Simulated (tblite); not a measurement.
**Geometry relaxation, with input and output: C₃H₆NSi**

C₃H₆NSi, multiplicity 2, computed with GFN2-xTB geometry optimisation, gas phase (tblite 0.8.0).

It belongs to a series of runs on one base structure; here: H removed from sp3 C.

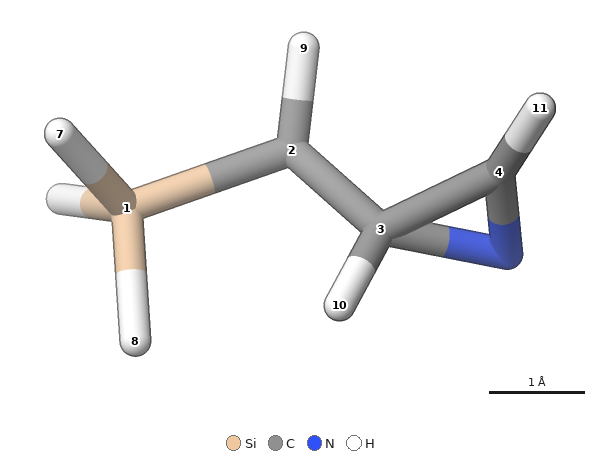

Figure 1. The structure as given in the input (stick view, seen at a tilt; atoms are numbered from 1 in the order of the input). Bond lengths as drawn: C–C 1.48 to 1.51 Å, C–H 1.08 to 1.11 Å, C–N 1.29 to 1.42 Å, C–Si 1.86 Å and H–Si 1.47 to 1.48 Å.

Input file
```
{"job": {"kind": "relax", "xc": "GFN2-xTB", "basis": "xTB"}, "charge": 0, "multiplicity": 2}
Si    -1.812500    -0.027500     0.086100
C     -0.231200     0.310900    -0.839400
C      0.893300    -0.406600    -0.122100
C      2.259900     0.160000    -0.144200
N      2.016400    -0.900400    -0.845800
H     -2.862600    -0.161000    -0.952300
H     -2.137900     1.034200     1.051100
H     -1.635800    -1.293300     0.818500
H     -0.051100     1.356400    -1.069400
H      0.649100    -0.996400     0.789200
H      2.917900     0.926400     0.242200
```

The first line tells a small driver script what to run in tblite; the rest is the geometry in Å.

Command:
```bash
OMP_NUM_THREADS=1 python <driver script> task.json out
```

The program's output
```
step      E/eV     max force
  0    -379.44706    3.145
  1    -379.70378    1.937
  2    -379.83124    1.897
  3    -379.92389    0.940
  4    -379.98613    0.673
  5    -380.02181    0.700
  6    -380.08015    0.475
  7    -380.10513    0.417
  8    -380.12775    0.319
  9    -380.14377    0.337
 10    -380.16332    0.351
 11    -380.18123    0.399
 12    -380.19235    0.280
 13    -380.19781    0.207
 14    -380.20288    0.187
 15    -380.20867    0.220
 16    -380.21378    0.231
 17    -380.21704    0.148
 18    -380.21908    0.114
 19    -380.22064    0.115
 20    -380.22259    0.134
 21    -380.22468    0.126
 22    -380.22632    0.104
 23    -380.22717    0.071
 24    -380.22762    0.050
 25    -380.22802    0.054
 26    -380.22854    0.059
 27    -380.22916    0.077
 28    -380.22973    0.060
 29    -380.23014    0.041
 30    -380.23044    0.042
 31    -380.23070    0.040
 32    -380.23093    0.033
 33    -380.23112    0.034
 34    -380.23128    0.035
 35    -380.23144    0.032
 36    -380.23162    0.036
 37    -380.23181    0.033
 38    -380.23193    0.026
 39    -380.23198    0.017
 40    -380.23201    0.017
 41    -380.23205    0.019
 42    -380.23208    0.016
 43    -380.23212    0.019
 44    -380.23214    0.017
 45    -380.23216    0.012
 46    -380.23218    0.009
```

Trajectory as extended XYZ (Å, eV, eV/Å), 19 of the 47 frames kept, from step=0 to step=46
```
11
Properties=species:S:1:pos:R:3:forces:R:3 step=0 energy=-379.44706
Si   -1.8125   -0.0275    0.0861   -0.6150  -0.2380  -0.6430
C    -0.2312    0.3109   -0.8394    0.7500  -0.5440   2.4170
C     0.8933   -0.4066   -0.1221   -1.9120   1.3860   0.5580
C     2.2599    0.1600   -0.1442   -0.4660  -1.8650  -1.1280
N     2.0164   -0.9004   -0.8458    2.5730   1.7720   0.3650
H    -2.8626   -0.1610   -0.9523    0.0890   0.0640   0.3650
H    -2.1379    1.0342    1.0511   -0.0280  -0.0280  -0.0490
H    -1.6358   -1.2933    0.8185   -0.1750   0.1550  -0.0630
H    -0.0511    1.3564   -1.0694    0.3330  -0.3550  -0.5830
H     0.6491   -0.9964    0.7892   -0.2110   0.2700  -0.7540
H     2.9179    0.9264    0.2422   -0.3380  -0.6180  -0.4860
11
Properties=species:S:1:pos:R:3:forces:R:3 step=3 energy=-379.92389
Si   -1.8430   -0.0372    0.0663   -0.1530   0.0230   0.3530
C    -0.2161    0.3183   -0.7245   -0.1740   0.5300   0.5720
C     0.8616   -0.3548   -0.0945    0.9300  -0.1250   0.0560
C     2.2481    0.1388   -0.1492   -0.1440  -0.0920   0.1000
N     2.1121   -0.8676   -0.8628   -0.0990   0.1410  -0.1470
H    -2.8666   -0.1579   -0.9407   -0.3580   0.0070  -0.2140
H    -2.1411    1.0294    1.0450   -0.1310  -0.0830  -0.1000
H    -1.6485   -1.2848    0.8143   -0.2100   0.0090  -0.0290
H    -0.0334    1.3187   -1.1037    0.1580  -0.3680  -0.4840
H     0.6351   -0.9890    0.7513   -0.1050  -0.2590  -0.0890
H     2.8972    0.8889    0.2125    0.2870   0.2170  -0.0180
11
Properties=species:S:1:pos:R:3:forces:R:3 step=5 energy=-380.02181
Si   -1.8662   -0.0396    0.0770   -0.0620   0.0660   0.0210
C    -0.2161    0.3529   -0.6411    0.2620   0.0700   0.1900
C     0.8913   -0.3442   -0.0787   -0.4300  -0.2540  -0.0200
C     2.2487    0.1356   -0.1406    0.6610   0.2110   0.0950
N     2.1430   -0.8505   -0.8836   -0.3820   0.0250  -0.2110
H    -2.8893   -0.1560   -0.9478   -0.1500   0.0200  -0.0720
H    -2.1522    1.0237    1.0379   -0.2660   0.1100   0.1060
H    -1.6675   -1.2823    0.8117   -0.1900  -0.1600   0.0600
H    -0.0166    1.2802   -1.1493    0.0550  -0.0710  -0.3920
H     0.6245   -1.0029    0.7302    0.1300  -0.3670   0.1200
H     2.9057    0.8857    0.1985    0.3710   0.3480   0.1030
11
Properties=species:S:1:pos:R:3:forces:R:3 step=8 energy=-380.12775
Si   -1.8881   -0.0310    0.0846    0.1670   0.1090  -0.0700
C    -0.1932    0.4047   -0.5493   -0.0260  -0.2880  -0.0960
C     0.9082   -0.3607   -0.0619    0.1230   0.1180   0.1690
C     2.3024    0.1384   -0.1264   -0.2160   0.0140   0.0580
N     2.1172   -0.8065   -0.9165   -0.1150   0.2970  -0.0210
H    -2.9248   -0.1502   -0.9584    0.1940   0.0550   0.1650
H    -2.2034    1.0330    1.0458   -0.2530  -0.0010   0.0240
H    -1.7146   -1.2973    0.8144   -0.1730   0.0850  -0.0770
H     0.0043    1.2166   -1.2356    0.0130  -0.1350  -0.0250
H     0.6379   -1.0634    0.7220    0.2970  -0.0280  -0.0630
H     2.9595    0.9191    0.1954   -0.0100  -0.2250  -0.0640
11
Properties=species:S:1:pos:R:3:forces:R:3 step=10 energy=-380.16332
Si   -1.8789   -0.0172    0.0804   -0.0540   0.0480   0.3170
C    -0.1817    0.3988   -0.5403   -0.1800  -0.1110  -0.0930
C     0.9155   -0.3612   -0.0447    0.1920   0.0780   0.1650
C     2.3127    0.1462   -0.1150   -0.3350  -0.0540  -0.0880
N     2.0855   -0.7686   -0.9320    0.2590   0.2120  -0.0930
H    -2.9193   -0.1431   -0.9481    0.1380   0.0720   0.0260
H    -2.2475    1.0395    1.0541   -0.0940  -0.1530  -0.1500
H    -1.7473   -1.2984    0.8100   -0.1110   0.2120  -0.1230
H     0.0100    1.1819   -1.2644    0.0530  -0.1750   0.0700
H     0.6731   -1.0932    0.7209    0.1380   0.0660  -0.0170
H     2.9833    0.9179    0.1930   -0.0060  -0.1940  -0.0160
11
Properties=species:S:1:pos:R:3:forces:R:3 step=13 energy=-380.19781
Si   -1.8803    0.0001    0.1004   -0.1100  -0.0100   0.0570
C    -0.1824    0.3827   -0.5269   -0.0460  -0.0690   0.0310
C     0.9278   -0.3512   -0.0165   -0.0600  -0.0970  -0.1580
C     2.3038    0.1593   -0.1096    0.1110   0.1080  -0.1370
N     2.0848   -0.7164   -0.9649    0.0750  -0.0380  -0.0760
H    -2.9014   -0.1272   -0.9368    0.0320   0.0840  -0.1210
H    -2.3028    1.0350    1.0511   -0.0470   0.0450   0.0260
H    -1.7922   -1.2828    0.7975   -0.0210  -0.0340   0.0800
H     0.0216    1.1244   -1.2886   -0.0090  -0.0810   0.0850
H     0.7200   -1.1186    0.7190    0.0100   0.0530   0.0870
H     3.0066    0.8974    0.1894    0.0650   0.0390   0.1280
11
Properties=species:S:1:pos:R:3:forces:R:3 step=15 energy=-380.20867
Si   -1.8922    0.0046    0.1160    0.0110  -0.0480  -0.2080
C    -0.1901    0.3706   -0.5180    0.0790  -0.0990   0.0490
C     0.9320   -0.3567   -0.0210    0.0470  -0.0700  -0.1010
C     2.3064    0.1713   -0.1224    0.0650   0.0710  -0.0400
N     2.0947   -0.7004   -0.9826   -0.0750  -0.0430   0.0090
H    -2.8924   -0.1135   -0.9454    0.0320   0.0770  -0.0820
H    -2.3253    1.0362    1.0508   -0.0720   0.1560   0.1380
H    -1.8096   -1.2788    0.8000   -0.0240  -0.1210   0.1470
H     0.0253    1.0972   -1.2895   -0.0940  -0.0080   0.0450
H     0.7364   -1.1209    0.7259    0.0650   0.0800  -0.0250
H     3.0202    0.8932    0.2001   -0.0320   0.0040   0.0700
11
Properties=species:S:1:pos:R:3:forces:R:3 step=18 energy=-380.21908
Si   -1.9010    0.0050    0.1196    0.0290  -0.0260   0.0310
C    -0.1930    0.3466   -0.5142    0.0160   0.0180   0.0110
C     0.9419   -0.3688   -0.0342    0.0720   0.0410   0.0590
C     2.3115    0.1861   -0.1397   -0.0230  -0.0680   0.0250
N     2.0968   -0.6899   -0.9965    0.0200  -0.0080   0.0090
H    -2.8791   -0.0927   -0.9632    0.0090   0.0520  -0.0640
H    -2.3500    1.0477    1.0594    0.0350  -0.0380  -0.0440
H    -1.8273   -1.2828    0.8153   -0.0530   0.0270   0.0570
H     0.0176    1.0765   -1.2827   -0.1090   0.0280  -0.0150
H     0.7599   -1.1150    0.7324    0.0820  -0.0270  -0.0450
H     3.0281    0.8899    0.2178   -0.0780   0.0010  -0.0250
11
Properties=species:S:1:pos:R:3:forces:R:3 step=20 energy=-380.22259
Si   -1.9003    0.0025    0.1195   -0.0230  -0.0110   0.0670
C    -0.1903    0.3413   -0.5106   -0.0570   0.0540  -0.0030
C     0.9494   -0.3679   -0.0325   -0.0840   0.0200   0.0090
C     2.3123    0.1855   -0.1410    0.0550  -0.0470  -0.0190
N     2.0983   -0.6881   -1.0000    0.0630  -0.0170  -0.0280
H    -2.8742   -0.0821   -0.9728    0.0510   0.0380  -0.0120
H    -2.3547    1.0489    1.0593    0.0620  -0.0810  -0.0870
H    -1.8375   -1.2827    0.8253   -0.0520   0.0570   0.0180
H     0.0053    1.0726   -1.2826   -0.0590   0.0020   0.0080
H     0.7743   -1.1160    0.7294    0.0300  -0.0920   0.0400
H     3.0228    0.8887    0.2198    0.0150   0.0770   0.0050
11
Properties=species:S:1:pos:R:3:forces:R:3 step=23 energy=-380.22717
Si   -1.9048   -0.0025    0.1250   -0.0030  -0.0130  -0.0340
C    -0.1924    0.3357   -0.4994   -0.0070  -0.0270   0.0230
C     0.9564   -0.3676   -0.0310   -0.0240  -0.0410  -0.0290
C     2.3200    0.1839   -0.1467    0.0070   0.0390   0.0130
N     2.1073   -0.6835   -1.0110   -0.0150   0.0030   0.0120
H    -2.8586   -0.0589   -0.9899    0.0610  -0.0030   0.0360
H    -2.3609    1.0452    1.0521    0.0280   0.0060  -0.0090
H    -1.8635   -1.2776    0.8447   -0.0460   0.0070   0.0020
H    -0.0190    1.0603   -1.2827    0.0100   0.0070   0.0200
H     0.8018   -1.1265    0.7279   -0.0370  -0.0210  -0.0080
H     3.0192    0.8942    0.2250    0.0270   0.0410  -0.0270
11
Properties=species:S:1:pos:R:3:forces:R:3 step=26 energy=-380.22854
Si   -1.9044   -0.0054    0.1242    0.0280   0.0050   0.0460
C    -0.1935    0.3320   -0.4978    0.0330  -0.0120  -0.0120
C     0.9556   -0.3730   -0.0340    0.0490  -0.0010   0.0220
C     2.3208    0.1867   -0.1462   -0.0460   0.0100   0.0130
N     2.1071   -0.6826   -1.0094    0.0150   0.0260   0.0140
H    -2.8485   -0.0554   -0.9904   -0.0250  -0.0140  -0.0520
H    -2.3556    1.0446    1.0485    0.0110   0.0300   0.0130
H    -1.8743   -1.2757    0.8491   -0.0360  -0.0260   0.0090
H    -0.0235    1.0613   -1.2780    0.0210  -0.0070   0.0260
H     0.8013   -1.1316    0.7265   -0.0210  -0.0020  -0.0320
H     3.0204    0.9016    0.2214   -0.0290  -0.0100  -0.0450
11
Properties=species:S:1:pos:R:3:forces:R:3 step=28 energy=-380.22973
Si   -1.9026   -0.0078    0.1270   -0.0070   0.0150   0.0410
C    -0.1916    0.3253   -0.4938    0.0000   0.0110  -0.0320
C     0.9590   -0.3789   -0.0349    0.0000   0.0300   0.0360
C     2.3190    0.1923   -0.1445   -0.0070  -0.0280  -0.0120
N     2.1088   -0.6769   -1.0092    0.0410   0.0090  -0.0170
H    -2.8374   -0.0505   -0.9959   -0.0330  -0.0180  -0.0470
H    -2.3522    1.0474    1.0460    0.0100   0.0330   0.0170
H    -1.8935   -1.2756    0.8559   -0.0180  -0.0320   0.0050
H    -0.0270    1.0577   -1.2723    0.0360  -0.0080   0.0230
H     0.8024   -1.1392    0.7218    0.0080  -0.0270   0.0000
H     3.0205    0.9089    0.2138   -0.0300   0.0150  -0.0140
11
Properties=species:S:1:pos:R:3:forces:R:3 step=31 energy=-380.23070
Si   -1.9034   -0.0084    0.1311   -0.0300   0.0000  -0.0260
C    -0.1906    0.3214   -0.4911   -0.0170  -0.0230   0.0120
C     0.9613   -0.3804   -0.0320   -0.0140  -0.0060  -0.0050
C     2.3180    0.1943   -0.1438    0.0240  -0.0060  -0.0060
N     2.1139   -0.6727   -1.0113   -0.0170  -0.0180  -0.0100
H    -2.8324   -0.0496   -1.0028    0.0100  -0.0110   0.0250
H    -2.3483    1.0533    1.0461    0.0090   0.0140   0.0050
H    -1.9094   -1.2785    0.8606   -0.0050   0.0110  -0.0150
H    -0.0244    1.0547   -1.2670    0.0270   0.0190  -0.0010
H     0.8035   -1.1476    0.7177    0.0330  -0.0090   0.0060
H     3.0173    0.9163    0.2065   -0.0190   0.0290   0.0150
11
Properties=species:S:1:pos:R:3:forces:R:3 step=33 energy=-380.23112
Si   -1.9054   -0.0086    0.1312    0.0020   0.0040  -0.0100
C    -0.1918    0.3184   -0.4925    0.0100  -0.0130   0.0250
C     0.9608   -0.3812   -0.0313    0.0160  -0.0260  -0.0160
C     2.3185    0.1935   -0.1444   -0.0090   0.0140   0.0010
N     2.1148   -0.6740   -1.0115   -0.0220  -0.0080   0.0040
H    -2.8309   -0.0516   -1.0042   -0.0070  -0.0050   0.0190
H    -2.3436    1.0572    1.0469    0.0070  -0.0060  -0.0110
H    -1.9142   -1.2795    0.8609   -0.0030   0.0270  -0.0190
H    -0.0207    1.0574   -1.2626    0.0070   0.0040   0.0050
H     0.8051   -1.1510    0.7170    0.0270   0.0080  -0.0020
H     3.0128    0.9220    0.2045   -0.0270   0.0010   0.0050
11
Properties=species:S:1:pos:R:3:forces:R:3 step=36 energy=-380.23162
Si   -1.9066   -0.0077    0.1314    0.0270   0.0130   0.0010
C    -0.1914    0.3117   -0.4907    0.0190   0.0300   0.0010
C     0.9628   -0.3868   -0.0323    0.0030  -0.0140   0.0010
C     2.3175    0.1952   -0.1462   -0.0230   0.0010  -0.0140
N     2.1138   -0.6734   -1.0129    0.0250   0.0090  -0.0040
H    -2.8276   -0.0517   -1.0052   -0.0330   0.0030  -0.0080
H    -2.3395    1.0612    1.0455    0.0010  -0.0020  -0.0120
H    -1.9254   -1.2766    0.8606    0.0030  -0.0010   0.0010
H    -0.0173    1.0575   -1.2556   -0.0070  -0.0260   0.0230
H     0.8145   -1.1565    0.7163   -0.0020  -0.0120   0.0130
H     3.0047    0.9297    0.2031   -0.0130  -0.0010  -0.0010
11
Properties=species:S:1:pos:R:3:forces:R:3 step=38 energy=-380.23193
Si   -1.9065   -0.0060    0.1311    0.0060   0.0000  -0.0130
C    -0.1892    0.3102   -0.4859    0.0030   0.0070  -0.0080
C     0.9649   -0.3916   -0.0324   -0.0090  -0.0030   0.0080
C     2.3158    0.1968   -0.1480    0.0000  -0.0030  -0.0090
N     2.1152   -0.6718   -1.0152    0.0200   0.0060  -0.0100
H    -2.8290   -0.0517   -1.0059   -0.0130   0.0110   0.0040
H    -2.3376    1.0639    1.0436   -0.0040   0.0080  -0.0070
H    -1.9332   -1.2744    0.8598    0.0100  -0.0100   0.0080
H    -0.0144    1.0542   -1.2513   -0.0040  -0.0070   0.0100
H     0.8211   -1.1617    0.7162   -0.0120  -0.0190   0.0140
H     2.9983    0.9348    0.2018    0.0030   0.0100   0.0020
11
Properties=species:S:1:pos:R:3:forces:R:3 step=41 energy=-380.23205
Si   -1.9061   -0.0058    0.1296   -0.0050  -0.0060   0.0050
C    -0.1883    0.3110   -0.4852   -0.0010  -0.0190   0.0010
C     0.9647   -0.3928   -0.0319    0.0080  -0.0020   0.0020
C     2.3153    0.1966   -0.1485    0.0030   0.0020   0.0080
N     2.1169   -0.6723   -1.0157   -0.0070   0.0030   0.0020
H    -2.8323   -0.0519   -1.0047   -0.0040   0.0100   0.0060
H    -2.3363    1.0649    1.0424   -0.0030   0.0010  -0.0110
H    -1.9313   -1.2748    0.8593    0.0090   0.0030   0.0000
H    -0.0131    1.0547   -1.2500    0.0020   0.0070  -0.0040
H     0.8197   -1.1634    0.7171    0.0000   0.0000  -0.0070
H     2.9963    0.9364    0.2015   -0.0020   0.0010  -0.0020
11
Properties=species:S:1:pos:R:3:forces:R:3 step=43 energy=-380.23212
Si   -1.9060   -0.0064    0.1289   -0.0020  -0.0010   0.0130
C    -0.1880    0.3085   -0.4861   -0.0030  -0.0060   0.0010
C     0.9651   -0.3944   -0.0315    0.0060   0.0010  -0.0060
C     2.3151    0.1968   -0.1486   -0.0030   0.0000   0.0110
N     2.1176   -0.6721   -1.0160   -0.0070   0.0010   0.0100
H    -2.8340   -0.0502   -1.0035   -0.0060   0.0050  -0.0010
H    -2.3356    1.0662    1.0401   -0.0010  -0.0010  -0.0080
H    -1.9300   -1.2747    0.8597    0.0050   0.0030   0.0000
H    -0.0127    1.0558   -1.2479    0.0050  -0.0050   0.0010
H     0.8196   -1.1652    0.7175    0.0080   0.0050  -0.0170
H     2.9943    0.9384    0.2012   -0.0030  -0.0020  -0.0030
11
Properties=species:S:1:pos:R:3:forces:R:3 step=46 energy=-380.23218
Si   -1.9064   -0.0067    0.1295   -0.0010   0.0010  -0.0050
C    -0.1879    0.3055   -0.4857   -0.0040   0.0080  -0.0030
C     0.9662   -0.3961   -0.0316   -0.0080   0.0010  -0.0050
C     2.3148    0.1975   -0.1478   -0.0010   0.0000   0.0010
N     2.1179   -0.6706   -1.0163    0.0060  -0.0020   0.0040
H    -2.8352   -0.0474   -1.0029    0.0000   0.0000   0.0020
H    -2.3361    1.0677    1.0375    0.0000   0.0050   0.0030
H    -1.9308   -1.2742    0.8606    0.0020  -0.0030   0.0040
H    -0.0119    1.0542   -1.2461    0.0000  -0.0070   0.0010
H     0.8222   -1.1679    0.7160    0.0030  -0.0060  -0.0040
H     2.9927    0.9406    0.2007    0.0030   0.0030   0.0030
```

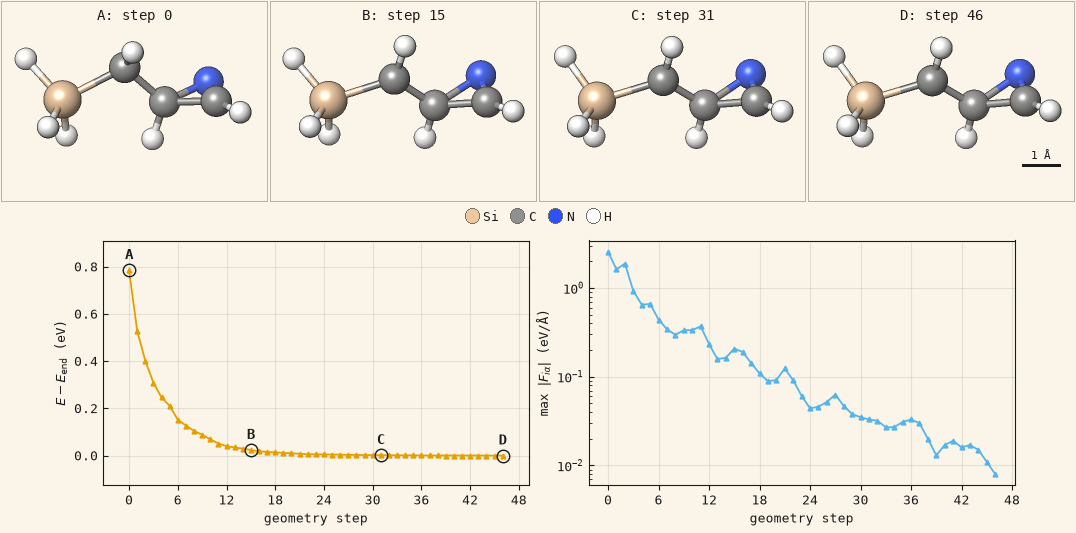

Figure 2. Frames of the relaxation (ball-and-stick view, seen at a tilt) above the curves, on which the letters mark them (steps are counted from 0).

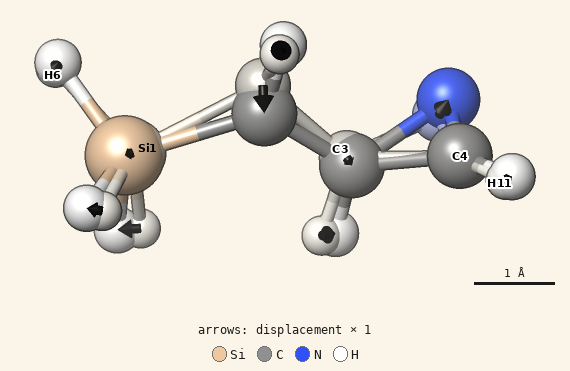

Figure 3. Start (faint) and end (solid) with the displacements as black arrows, at true length (ball-and-stick view, seen at a tilt). The two geometries are laid on each other by the best rigid fit. The largest moves after the best rigid fit, 0.36 Å, are those of C2 and H9. By element the largest moves are C 0.36 Å, H 0.35 Å, N 0.30 Å, Si 0.11 Å. Among the contacts that change: C3–N5 1.424 → 1.540 Å, C2–C3 1.515 → 1.425 Å, C4–N5 1.295 → 1.244 Å, C3–H10 1.113 → 1.084 Å. Among the angles that change: Si1–C2–C3 108.0° → 124.2°, N5–C4–H11 152.7° → 144.8°, C3–C4–N5 61.4° → 68.3°. After 46 geometry steps the energy has fallen by 0.785 eV. Largest force component: 2.6 eV/Å at the start, 0.008 eV/Å at the end. (Atoms are counted from 1 in the order of the input.)

Key numbers

| quantity | value |
| --- | --- |
| outcome | converged |
| total energy | −380.2322 eV |
| hardware | 1 CPU thread, shared host |
| peak memory | 0.18 GiB |

The GFN2-xTB geometry optimisation behind this (11 atoms in its input) took 0.16 s (wall time) on one thread of Arm Neoverse V2. The machine was shared with other jobs.
